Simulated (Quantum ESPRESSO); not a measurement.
# States of Se on Al(110)

Se on a (110) slab of Al, 5 metal layers, one Se atom per 2 × 2 cell, on a bridge between two metal atoms. Calculated in Quantum ESPRESSO with the PBE functional (a plane-wave cutoff of 544 eV and 6 × 8 × 1 k-points). Curves are smoothed (Gaussian, σ = 0.15 eV).

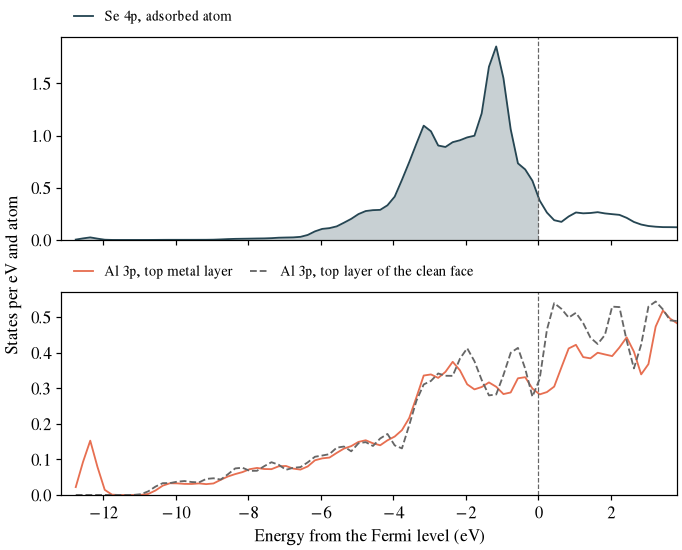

The filled Se 4p states hold 4.5 electrons and peak at −1.2 eV.

Wall times in the study that this comes from, which may hold more runs than are used here (PBE, cutoff 544.2 eV), all on 4 MPI ranks of Arm Neoverse V1, shared host:

| program | run | formula | atoms | k-mesh | wall time |
| --- | --- | --- | --- | --- | --- |
| Quantum ESPRESSO's projwfc.x | projections | Al | 5 | 10×14×1 | 1.3 s |
| Quantum ESPRESSO's pw.x | SCF | Al20Se | 21 | 6×8×1 | 10 min |
| Quantum ESPRESSO's projwfc.x | projections | Al20Se | 21 | 6×8×1 | 6.8 s |

Each time is that of one step. Some steps read the files of earlier runs, which need not all be listed here.

[This study's Quantum ESPRESSO runs used version 7.5.]
